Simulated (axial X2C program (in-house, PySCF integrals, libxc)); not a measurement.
Run report: RfF⁺, relativistic diatomic calculation

- system: RfF⁺, single determinant with Ω = 1 (not the lowest found).
- method: PBE0, two-component X2C with atomic mean-field Coulomb and Gaunt terms, Rf dyall-cv3z, F dyall-av3z (cores contracted) (axial X2C program (in-house, PySCF integrals, libxc))

Input file:
```
{"zs": [104, 9], "q": 1, "bas": ["dyall-cv3z", "dyall-av3z"], "levels": ["PBE0", "HF", "B97-3"], "cc": true, "r0": 2.21, "thr": -1.0, "nmax": 90, "npts": 10, "nst": 2, "ntry": 6}
```

The line is the task of a batch: nuclear charges, charge, bases, the levels to run, a first guess of the distance and further settings. This report covers PBE0 with spin-orbit coupling. The log is that of the reference distance 1.865 Å, started from orbitals converged before.

Launched within a batch (the task file carries these settings):
```bash
python <driver script> task.json out
```

The program's output:
```
two-component X2C + atomic mean field  PBE0
basis functions 276  fitting functions 1237  grid points 5076
iter        total energy     max residual
   1     -38739.351415532     7.12e-05
   2     -38739.351415532     1.59e-06
converged
one-electron -52783.75616002  Coulomb 14455.27660175  exact exchange -154.19169586  xc functional -474.70607932  nuclear repulsion 265.58169942  atomic mean-field constant -47.55578150
```

The points of the curve:

```
R (Å)    E (hartree)  dipole (D; origin at the first atom, positive when the second is positive)  highest filled (eV)  lowest empty (eV)
1.753  −38739.340221                                                                       −2.42               −11.01              −9.36
1.809  −38739.348570                                                                       −2.70               −11.13              −9.44
1.865  −38739.351416                                                                       −2.98               −11.24              −9.54
1.930  −38739.349577                                                                       −3.30               −11.38              −9.65
1.996  −38739.343723                                                                       −3.60               −11.51              −9.76
```

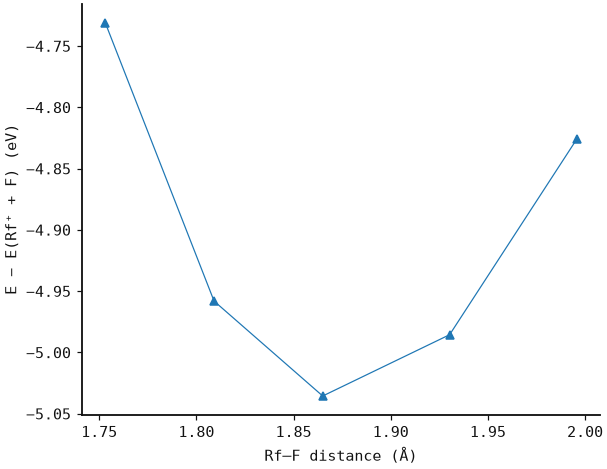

**Figure 1.** Energy at 5 bond lengths, for one set of occupations held fixed; the line joins the points. A polynomial of degree 3 through 5 points gives rₑ = 1.873 Å, ωₑ = 726.0 cm⁻¹ and Bₑ = 0.2709 cm⁻¹. The minimum lies 5.04 eV below Rf⁺ + F, each computed as one determinant at the same level.

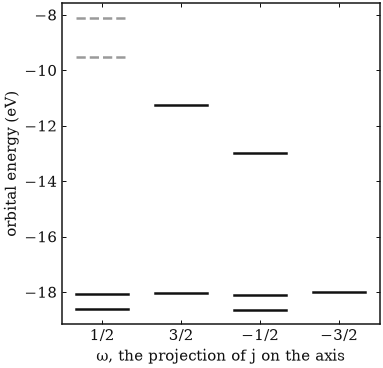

**Figure 2.** Orbital energies near the frontier at 1.86 Å, filled (solid) and empty (dashed). The highest filled spinor (3/2; 99 % Rf d) lies at −11.24 eV, the lowest empty one (1/2; 69 % Rf s, 9 % F p) at −9.54 eV.

Key numbers:

- outcome: converged
- bond length rₑ: 1.873 Å
- ωₑ: 726.0 cm⁻¹
- energy at the minimum: −38739.35146 hartree
- depth below the fragments: 5.04 eV
- hardware: 1 thread of AMD EPYC (Zen 5), 64 GiB of memory available, shared host
- wall time: 14 s
- peak memory: 0.78 GiB

Notes:

Caveats: 5 of the 10 points asked for were kept.
